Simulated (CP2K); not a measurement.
## Core excitations of thiophene dioxide

Aim: the absorption lines of gas-phase thiophene dioxide (C K edge), atom by atom, and how they depend on functional, basis and the core-level correction.

Program: CP2K 2026.2. Level of theory: linear-response TDDFT with core-valence separation, all-electron GAPW. Results are calculated unless marked as measured.

## 1. The structure

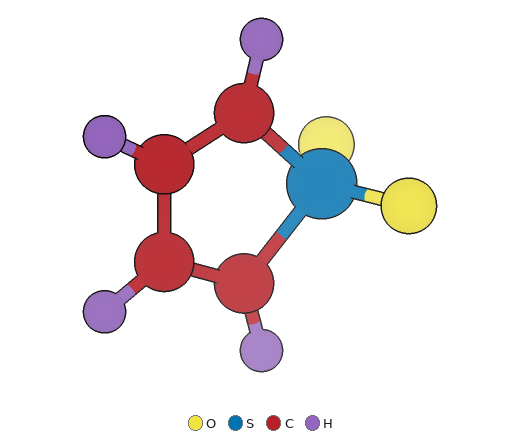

The starting structure, seen tilted (oxygen yellow, sulfur blue, carbon red, hydrogen purple).

Bond lengths: O1–S2 1.448 Å, S2–O3 1.448 Å, S2–C4 1.738 Å, C4–C5 1.340 Å, C5–C6 1.445 Å, S2–C7 1.738 Å, C6–C7 1.340 Å, C4–H8 1.076 Å, C5–H9 1.082 Å, C6–H10 1.082 Å, C7–H11 1.076 Å. Angles: O1–S2–O3 121.8°, O1–S2–C4 109.5°, O1–S2–C7 109.5°, O3–S2–C4 109.5°, O3–S2–C7 109.5°, C4–S2–C7 93.1°, S2–C4–C5 109.7°, S2–C4–H8 122.1°, C5–C4–H8 128.1°, C4–C5–C6 113.7°, C4–C5–H9 124.2°, C6–C5–H9 122.0°, C5–C6–C7 113.7°, C5–C6–H10 122.0°.

## 2. Geometry

The start structure is a rough guess, built from the bonding pattern.

Input file run.inp:

```
&GLOBAL
  PROJECT mol
  RUN_TYPE GEO_OPT
  PRINT_LEVEL LOW
  PREFERRED_DIAG_LIBRARY SCALAPACK
&END GLOBAL
&MOTION
  &GEO_OPT
    OPTIMIZER BFGS
    MAX_ITER 60
    MAX_FORCE 6.0E-4
    MAX_DR 6.0E-3
    RMS_DR 3.0E-3
  &END GEO_OPT
&END MOTION
&FORCE_EVAL
  &DFT
    BASIS_SET_FILE_NAME BASIS_MOLOPT_UZH
    POTENTIAL_FILE_NAME POTENTIAL_UZH
    CHARGE 0
    &MGRID
      CUTOFF 320
      REL_CUTOFF 40
    &END MGRID
    &SCF
      EPS_SCF 1.0E-6
      MAX_SCF 60
    &END SCF
    &XC
      &XC_FUNCTIONAL PBE
      &END XC_FUNCTIONAL
    &END XC
  &END DFT
  &SUBSYS
    &CELL
      ABC 12 12 12
      PERIODIC XYZ
    &END CELL
    &TOPOLOGY
      &CENTER_COORDINATES
      &END CENTER_COORDINATES
    &END TOPOLOGY
    &COORD
      O     1.993800    0.281200    1.259100
      S     1.299300   -0.114100    0.051400
      O     2.006800   -0.632600   -1.100900
      C     0.230500    1.161500   -0.448500
      C    -1.042500    0.768400   -0.303300
      C    -1.180900   -0.573200    0.215400
      C    -0.011000   -1.180800    0.457200
      H     0.597100    2.105600   -0.812100
      H    -1.900400    1.381600   -0.545500
      H    -2.148700   -1.026000    0.385400
      H     0.156000   -2.171700    0.841800
    &END COORD
    &KIND O
      BASIS_SET TZV2P-MOLOPT-PBE-GTH-q6
      POTENTIAL GTH-PBE-q6
    &END KIND
    &KIND S
      BASIS_SET TZV2P-MOLOPT-PBE-GTH-q6
      POTENTIAL GTH-PBE-q6
    &END KIND
    &KIND C
      BASIS_SET TZV2P-MOLOPT-PBE-GTH-q4
      POTENTIAL GTH-PBE-q4
    &END KIND
    &KIND H
      BASIS_SET TZV2P-MOLOPT-PBE-GTH-q1
      POTENTIAL GTH-PBE-q1
    &END KIND
  &END SUBSYS
&END FORCE_EVAL
```

Started as:

```sh
$ OMP_NUM_THREADS=4 cp2k.psmp -i run.inp -o run.out
```

Numbers of over 12 decimals in the logs are rounded to 6 here.

The log of the run:

```text
 [... set-up and first SCF ...]
    17 DIIS/Diag.  0.12E-05    0.8     0.00000091       -67.3126786683 -5.26E-13
  *** SCF run converged in    17 steps ***
  Electronic density on regular grids:        -37.9999999677        0.0000000323
  Core density on regular grids:               37.9999999975       -0.0000000025
  Total charge density on r-space grids:        0.0000000298
  Total charge density g-space grids:           0.0000000298
  Overlap energy of the core charge distribution:               3.84031e-06
[...]
Total charge density on r-space grids:        0.0000000610
  Total charge density g-space grids:           0.0000000610
  Overlap energy of the core charge distribution:               3.30488e-06
  Self energy of the core charge distribution:               -166.208350
  Core Hamiltonian energy:                                     47.878919
  Hartree energy:                                              68.720303
  Exchange-correlation energy:                                -17.707046
  Total energy:                                               -67.316170
 ENERGY| Total FORCE_EVAL ( QS ) energy [hartree]            -67.316170
```

Elapsed: 1.9 min, on 4 threads of Arm Neoverse V1, shared host; peak memory 1.1 GiB.

The optimisation converged. Bond lengths (Å): O1–S2 1.457, S2–O3 1.457, S2–C4 1.788, S2–C7 1.787, C4–C5 1.341, C5–C6 1.481, C6–C7 1.342, C–H 1.086 to 1.089.

## 3. C K edge, PBEh(45%), aug-cc-pVDZ

One atom of each bonding pattern is excited: C4 (bonded to C, S and H), counted 2 times and C5 (bonded to 2 C and H), counted 2 times.

Input file run.inp:

```
&GLOBAL
  PROJECT mol
  RUN_TYPE ENERGY
  PRINT_LEVEL LOW
  PREFERRED_DIAG_LIBRARY SCALAPACK
&END GLOBAL
&FORCE_EVAL
  &DFT
    BASIS_SET_FILE_NAME EMSL_BASIS_SETS
    POTENTIAL_FILE_NAME POTENTIAL
    AUTO_BASIS RI_XAS MEDIUM
    CHARGE 0
    &MGRID
      CUTOFF 300
      REL_CUTOFF 50
      NGRIDS 5
    &END MGRID
    &QS
      METHOD GAPW
    &END QS
    &POISSON
      PERIODIC NONE
      PSOLVER WAVELET
    &END POISSON
    &SCF
      SCF_GUESS ATOMIC
      EPS_SCF 1.0E-07
      MAX_SCF 60
    &END SCF
    &XC
      &XC_FUNCTIONAL
        &HYB_GGA_XC_PBEH
          _BETA 0.45
        &END HYB_GGA_XC_PBEH
      &END XC_FUNCTIONAL
      &HF
        FRACTION 0.45
        &MEMORY
          MAX_MEMORY 6000
        &END MEMORY
      &END HF
    &END XC
    &XAS_TDP
      &DONOR_STATES
        DEFINE_EXCITED BY_INDEX
        ATOM_LIST 4 5
        STATE_TYPES 1s 1s
        N_SEARCH 11
        LOCALIZE
      &END DONOR_STATES
      TAMM_DANCOFF T
      N_EXCITED 30
      GRID C 150 200
      &KERNEL
        RI_REGION 3
        &XC_FUNCTIONAL
          &HYB_GGA_XC_PBEH
            _BETA 0.45
          &END HYB_GGA_XC_PBEH
        &END XC_FUNCTIONAL
        &EXACT_EXCHANGE
          FRACTION 0.45
        &END EXACT_EXCHANGE
      &END KERNEL
    &END XAS_TDP
    &LOCALIZE
    &END LOCALIZE
  &END DFT
  &SUBSYS
    &CELL
      ABC 13 13 13
      PERIODIC NONE
    &END CELL
    &TOPOLOGY
      &CENTER_COORDINATES
      &END CENTER_COORDINATES
    &END TOPOLOGY
    &COORD
      O     2.044684    0.266255    1.259342
      S     1.320348   -0.110431    0.052242
      O     2.046287   -0.613549   -1.107023
      C     0.207012    1.195575   -0.449079
      C    -1.061691    0.783747   -0.307024
      C    -1.197064   -0.594047    0.219216
      C    -0.029060   -1.207302    0.463449
      H     0.599480    2.140124   -0.814162
      H    -1.930211    1.390860   -0.556211
      H    -2.171262   -1.049249    0.389031
      H     0.171477   -2.201985    0.850219
    &END COORD
    &KIND O
      BASIS_SET aug-cc-pVDZ
      POTENTIAL ALL
    &END KIND
    &KIND S
      BASIS_SET aug-cc-pVDZ
      POTENTIAL ALL
    &END KIND
    &KIND C
      BASIS_SET aug-cc-pVDZ
      POTENTIAL ALL
    &END KIND
    &KIND H
      BASIS_SET aug-cc-pVDZ
      POTENTIAL ALL
    &END KIND
  &END SUBSYS
&END FORCE_EVAL
```

The log of the run:

```text
[banner, memory and clock lines left out]
 [... set-up lines ...]
 [... banner ...]
 TOTAL NUMBERS AND MAXIMUM NUMBERS
  Total number of            - Atomic kinds:                                   4
                             - Atoms:                                         11
                             - Shell sets:                                    76
                             - Shells:                                        85
                             - Primitive Cartesian functions:                154
                             - Cartesian basis functions:                    215
                             - Spherical basis functions:                    201
  Maximum angular momentum of the orbital basis functions:                     2
 SCF PARAMETERS         Density guess:                                    ATOMIC
                        max_scf:                                              60
                        max_scf_history:                                       0
                        max_diis:                                              4
                        eps_scf:                                        1.00E-07
                        eps_scf_history:                                0.00E+00
                        eps_diis:                                       1.00E-01
                        eps_eigval:                                     1.00E-05
                        level_shift [a.u.]:                             0.000000
                        Mixing method:                           DIRECT_P_MIXING
                        No outer SCF
 Extrapolation method: initial_guess
 Number of electrons:                                                         60
 Number of occupied orbitals:                                                 30
 Number of molecular orbitals:                                                30
 Number of orbital functions:                                                201
 Number of independent orbital functions:                                    201
 SCF WAVEFUNCTION OPTIMIZATION
  Step     Update method      Time    Convergence         Total energy    Change
     1 P_Mix/Diag. 0.40E+00   13.4     1.16627126      -705.3176237301 -7.05E+02
     2 P_Mix/Diag. 0.40E+00    2.1     0.66484113      -704.1374931863  1.18E+00
     3 P_Mix/Diag. 0.40E+00    2.2     0.38355789      -703.5729244120  5.65E-01
     4 P_Mix/Diag. 0.40E+00    2.2     0.22593242      -703.2897205369  2.83E-01
     5 P_Mix/Diag. 0.40E+00    2.2     0.13440805      -703.1404479981  1.49E-01
     6 P_Mix/Diag. 0.40E+00    2.1     0.08788009      -703.0585395341  8.19E-02
     7 DIIS/Diag.  0.25E-02    2.1     0.08434380      -703.0122412050  4.63E-02
     8 DIIS/Diag.  0.24E-03    2.1     0.00020896      -702.9470670300  6.52E-02
     9 DIIS/Diag.  0.17E-03    2.1     0.00054024      -702.9470672492 -2.19E-07
    10 DIIS/Diag.  0.23E-03    2.1     0.00022286      -702.9470674209 -1.72E-07
    11 DIIS/Diag.  0.22E-04    2.1     0.00003587      -702.9470675229 -1.02E-07
    12 DIIS/Diag.  0.43E-05    2.1     0.00000451      -702.9470675241 -1.25E-09
    13 DIIS/Diag.  0.32E-05    2.1     0.00000355      -702.9470675242 -1.11E-10
    14 DIIS/Diag.  0.14E-05    2.1     0.00000171      -702.9470675242 -1.32E-11
    15 DIIS/Diag.  0.88E-06    2.1     0.00000047      -702.9470675242 -5.46E-12
    16 DIIS/Diag.  0.71E-06    2.1     0.00000025      -702.9470675242 -5.68E-13
    17 DIIS/Diag.  0.82E-07    2.1     0.00000005      -702.9470675242 -7.96E-13
  *** SCF run converged in    17 steps ***
  Electronic density on regular grids:        -41.9574928171       18.0425071829
  Core density on regular grids:               60.0000000000       -0.0000000000
  Hard and soft densities (Lebedev):         -223.9645085722     -205.9220018244
  Total Rho_soft + Rho1_hard - Rho1_soft      -59.9999995649
  Total charge density (r-space):               0.0000004351
  Total Rho_soft + Rho0_soft (g-space):         0.0000005251
  Overlap energy of the core charge distribution:               1.33375e-05
  Self energy of the core charge distribution:               -439.856615
  Core Hamiltonian energy:                                   -268.583245
  Hartree energy:                                             137.864629
  Exchange-correlation energy:                                -12.455504
  Hartree-Fock Exchange energy:                               -28.648182
  GAPW| Exc from hard and soft atomic rho1:                   -24.576414
  GAPW| local Eh = 1 center integrals:                        -66.691750
  Total energy:                                              -702.947068
  !===========================================================================!
  !                              XAS TDP                                      !
  !    Starting TDDFPT driven X-rays absorption spectroscopy calculations     !
  !===========================================================================!
  # Create and initialize the XAS_TDP environment
 LOCALIZE| The spread relative to a set of orbitals is computed
 LOCALIZE| Orbitals to be localized: Those with index between          1 and       11
 LOCALIZE| Spread defined by the Berry phase operator
 LOCALIZE| Optimal unitary transformation generated by Jacobi algorithm
  XAS_TDP| Reference calculation: Restricted Closed-Shell Kohn-Sham
  XAS_TDP| Tamm-Dancoff Approximation (TDA): On
  XAS_TDP| Transition Dipole Representation: VELOCITY
  XAS_TDP| EPS_PGF_XAS: 1.0E-05 (= EPS_PGF_ORB)
  XAS_TDP| EPS_FILTER: 1.0E-10
  XAS_TDP| Radial Grid(s) Info: Kind,  na,  nr
                                   C, 150, 200
  XAS_TDP| RI Region's Radius:  3.00 Ang
  XAS_TDP| XC Kernel Functional(s) used for the kernel:
 [... set-up lines ...]
  XAS_TDP| Exact Exchange Kernel: Yes
  EXACT_EXCHANGE| Scale: 0.450
  EXACT_EXCHANGE| Potential : Coulomb
  EXACT_EXCHANGE| EPS_SCREENING: 1.0E-08
  XAS_TDP| Overlap matrix occupation:  1.00
  # Localizing core orbitals for better identification
    Spread Functional     sum_in -w_i ln(|z_in|^2)    sum_in w_i(1-|z_in|^2)
                          sum_in w_i(1-|z_in|^2)/n
    Initial Spread (Berry) :                 6.2639708161        6.0407559551
                                             0.5491596323
    Localization by iterative Jacobi rotation
    Localization  for spin   1 converged in   2783 iterations
    Spread Functional     sum_in -w_i ln(|z_in|^2)    sum_in w_i(1-|z_in|^2)
                          sum_in w_i(1-|z_in|^2)/n
    Total Spread (Berry) :                   1.3063594628        1.3041520379
                                             0.1185592762
  # Diagonalize localized MOs wrt the KS matrix in the subspace of each excited
    atom for better donor state identification.
  # Assign the relevant subset of the   11  lowest energy MOs to excited atoms
                    Associated    Associated        Distance to   MO spread (Ang^2)
  Spin  MO index    atom index     atom kind    MO center (Ang)   -w_i ln(|z_ij|^2)
     1         5             5             C          1.741E-05           2.756E-02
     1         6             4             C          2.289E-05           2.756E-02
  # Integrating the xc kernel on the atomic grids ...
      Excited atom, natoms in RI_REGION:
                 4                    9
                 5                    8
  # Computing the RI 3-center Coulomb integrals ...
  # Computing the RI 3-center Exchange integrals for batch    1(/   1) of 2 atoms of kind: C
  # Start of calculations for donor state of type 1s for atom   4 of kind C
    The following localized MO(s) have been associated with the donor state(s)
    based on the overlap with the components of a minimal STO basis:
                                             Spin   MO index     overlap(sum)
                                                1          6          0.98151
    The next best overlap for spin 1 is 0.00000 for MO with index    1
    Mulliken population analysis retricted to the associated MO(s) yields:
                                                  Spin  MO index     charge
                                                     1         6      0.980
    Calculations done:
    First singlet XAS excitation energy (eV):                280.674452
  # Start of calculations for donor state of type 1s for atom   5 of kind C
    The following localized MO(s) have been associated with the donor state(s)
    based on the overlap with the components of a minimal STO basis:
                                             Spin   MO index     overlap(sum)
                                                1          5          0.98192
    The next best overlap for spin 1 is 0.00000 for MO with index    1
    Mulliken population analysis retricted to the associated MO(s) yields:
                                                  Spin  MO index     charge
                                                     1         5      0.981
    Calculations done:
    First singlet XAS excitation energy (eV):                280.795262
  !===========================================================================!
  !     End of TDDFPT driven X-rays absorption spectroscopy calculations      !
  !===========================================================================!
 ENERGY| Total FORCE_EVAL ( QS ) energy [hartree]           -702.947068
```

Wall time 57 s (4 threads); peak memory 2.4 GiB; 2.7 min of CPU time.

201 basis functions. The leading line of an atom is its first one with 35 % of the strongest within 2.5 eV of its lowest line over the strength cut. The first lines with a strength over 0.0015, states within 0.01 eV together:

| atom | energy (eV) | states | strength, one atom |
| --- | --- | --- | --- |
| C4 (bonded to C, S and H), 2 alike | 280.67 | 1 | 0.0433 |
|  | 285.12 | 1 | 0.0427 |
|  | 285.29 | 1 | 0.0075 |
|  | 285.77 | 1 | 0.0067 |
|  | 286.12 | 1 | 0.0024 |
|  | 286.38 | 1 | 0.0030 |
|  | 287.12 | 1 | 0.0021 |
| C5 (bonded to 2 C and H), 2 alike | 280.80 | 1 | 0.0431 |
|  | 284.80 | 1 | 0.0186 |
|  | 285.12 | 1 | 0.0127 |
|  | 286.56 | 1 | 0.0019 |
|  | 286.83 | 1 | 0.0071 |
|  | 286.92 | 1 | 0.0031 |
|  | 287.03 | 1 | 0.0025 |

On this uncorrected scale the thresholds (GW2X ionisation energy less its shift, from the run below) lie at C4 287.5 and C5 287.6 eV; lines above them are discretised continuum.

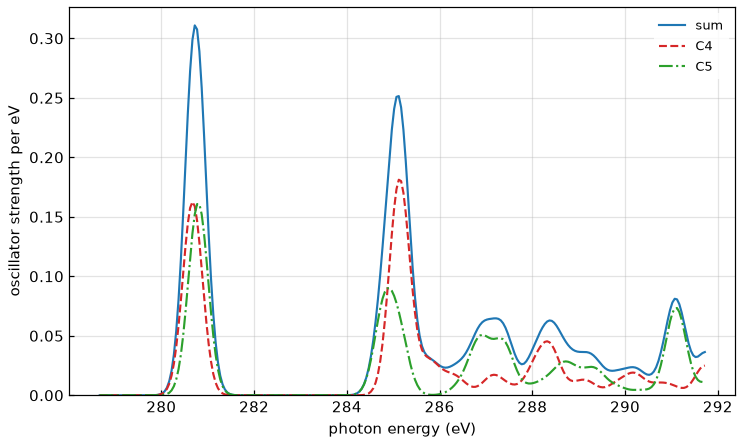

The C K spectrum of all atoms, Gaussian full width 0.5 eV.

## 4. GW2X correction, C K edge

Changed: GW2X switched on. The orbitals of the earlier run with this functional and basis are copied in, so most of the SCF is skipped.

run.inp: that of step 3 with these lines changed.

```diff
@@ -25,3 +25,3 @@
     &SCF
-      SCF_GUESS ATOMIC
+      SCF_GUESS RESTART
       EPS_SCF 1.0E-07
@@ -64,2 +64,4 @@
       &END KERNEL
+      &GW2X
+      &END GW2X
     &END XAS_TDP
```

The log of the run:

```text
 [... SCF ...]
 Total energy:                                              -702.947068
 [...]
  # Start of calculations for donor state of type 1s for atom   4 of kind C
    The following localized MO(s) have been associated with the donor state(s)
    based on the overlap with the components of a minimal STO basis:
                                             Spin   MO index     overlap(sum)
                                                1          6          0.98151
    The next best overlap for spin 1 is 0.00000 for MO with index    1
    Mulliken population analysis retricted to the associated MO(s) yields:
                                                  Spin  MO index     charge
                                                     1         6      0.980
    - GW2X correction for donor MO with spin  1 and MO index    6:
                             iteration                convergence (eV)
                                     1                       11.287865
                                     2                        2.386398
                                     3                        0.039800
                                     4                        0.000010
      Final GW2X shift for this donor MO (eV):   5.394775
    Calculations done:
    First singlet XAS excitation energy (eV):                286.069228
    Ionization potentials for XPS (GW2X):                    292.924710
  # Start of calculations for donor state of type 1s for atom   5 of kind C
    The following localized MO(s) have been associated with the donor state(s)
    based on the overlap with the components of a minimal STO basis:
                                             Spin   MO index     overlap(sum)
                                                1          5          0.98192
    The next best overlap for spin 1 is 0.00000 for MO with index    1
    Mulliken population analysis retricted to the associated MO(s) yields:
                                                  Spin  MO index     charge
                                                     1         5      0.981
    - GW2X correction for donor MO with spin  1 and MO index    5:
                             iteration                convergence (eV)
                                     1                       11.266051
                                     2                        1.913960
                                     3                        0.022788
                                     4                        0.000003
      Final GW2X shift for this donor MO (eV):   5.901809
    Calculations done:
    First singlet XAS excitation energy (eV):                286.697068
    Ionization potentials for XPS (GW2X):                    293.530154
  !===========================================================================!
  !     End of TDDFPT driven X-rays absorption spectroscopy calculations      !
  !===========================================================================!
 ENERGY| Total FORCE_EVAL ( QS ) energy [hartree]           -700.929595
```

It took 25 s on 4 threads; peak memory 2.4 GiB.

The closing ENERGY line (-700.930 Ha) differs from the SCF total energy (-702.947 Ha); it is printed after the GW2X step and isn't used here.

Against PBEh(45%) in aug-cc-pVDZ, the leading lines move by +5.40 eV (C4, to 286.07) and +5.90 eV (C5, to 286.70).

| atom | GW2X shift (eV) | core ionisation energy (eV) | leading line (eV) | term value (eV) |
| --- | --- | --- | --- | --- |
| C4 | 5.39 | 292.92 | 286.07 | 6.85 |
| C5 | 5.90 | 293.53 | 286.70 | 6.83 |

(Part 1 of 2 ends here.)

[Banner, clock and machine lines of the logs are left out without a mark of their own.]

[Logs are printed without paths, hosts, clocks, repeated set-up lines and the standing remarks that a program may print on its own settings, such as how far it seeks lower states.]

[Hosts, paths, dates, database ids (printed as entryN), source tags and the programs' standing remarks are cut or masked in the printed files.]
